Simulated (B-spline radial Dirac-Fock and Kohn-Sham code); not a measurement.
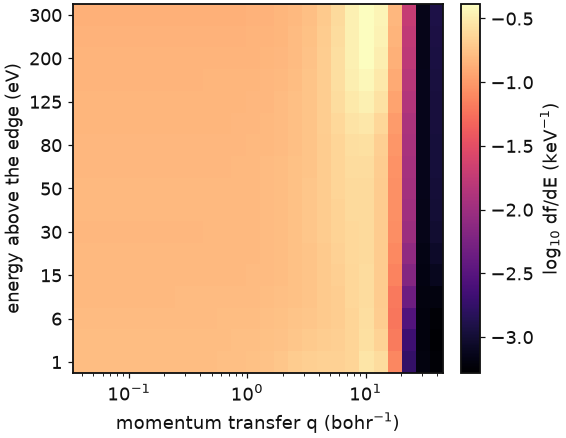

The generalised oscillator strength of one subshell against momentum transfer and energy above the edge (a Bethe surface; one row an energy, not to scale). System: the nobelium atom, N1 (4s) edge at 2070.2 eV (a computed orbital energy). Method: first Born approximation, a Dirac–Hartree–Slater potential with a Latter tail, continuum alone (no white lines) (computed with a B-spline radial code).

**What is the optical limit 150 eV above the edge?**

0.144 keV⁻¹.

**Is there a maximum at finite q at 150 eV above the edge?**

Yes, 0.373 keV⁻¹ near q = 10 bohr⁻¹.
